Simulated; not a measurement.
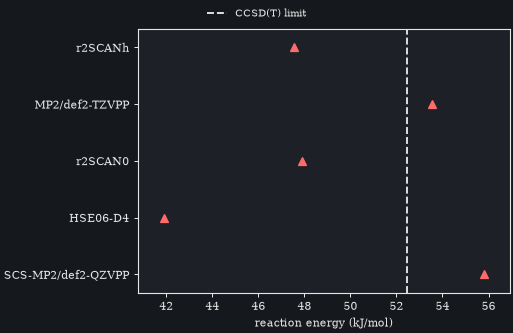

Electronic reaction energy of C₃H₁₀O₂Si (CCO[SiH2]OC) + H₂S (S) → CH₆OSSi (CO[SiH2]S) + C₂H₆O (CCO) (SMILES in brackets) at several levels (functionals in def2-TZVPP unless a basis is named), isolated molecules at PBE0-D4 triple-zeta geometries, minima by their frequencies, no zero-point or thermal terms. The line is frozen-core CCSD(T) at the basis limit (MP2 extrapolated from triple and quadruple zeta, plus CCSD(T) less MP2 in a smaller set). No dispersion term is added to r2SCANh and r2SCAN0. The distance of MP2/def2-TZVPP and SCS-MP2/def2-QZVPP to the limit includes basis error.

Q: Which level comes closest to the line (CCSD(T) limit), and which misses most?

A: Closest MP2/def2-TZVPP (53.5 kJ/mol), against 52.4 kJ/mol; farthest HSE06-D4 (41.9 kJ/mol).

Q: What range do the values span, the line included?

A: From 41.9 kJ/mol (HSE06-D4) to 55.8 kJ/mol (SCS-MP2/def2-QZVPP).

Known limits of this run: one conformer of each flexible molecule.
